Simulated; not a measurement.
# Layer-resolved density of states of Ga₂SSe bilayer

The density of states of Ga₂SSe bilayer, projected onto the atoms of each layer (PBE-D3(BJ), 18 × 18 k-points in the plane). Symbols along the top name the layers, the dashed line is the valence edge. The brightest or darkest 1 % of values share one colour.

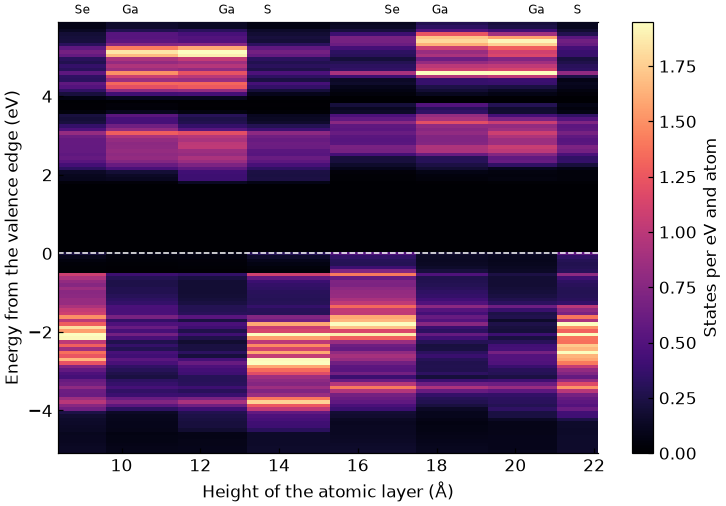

On this mesh of k-points the gap is 1.72 eV, and no layer has states in it. In the top 1 eV of the valence band the Se layer at 16.9 Å has the most states per atom (0.63 per eV), in the lowest 1 eV of the conduction band the Ga layer at 12.7 Å (0.59). The sheet is a model: the run doesn't tell whether it can be made.

Values given without a source come from calculations.

Measured cost: 59 s on 4 threads of Arm Neoverse V2, shared host (SCF, bands and DOS, PBE-D3(BJ), Ga2SeS, 8 atoms, k-mesh 18×18×1, cutoff 420 eV).
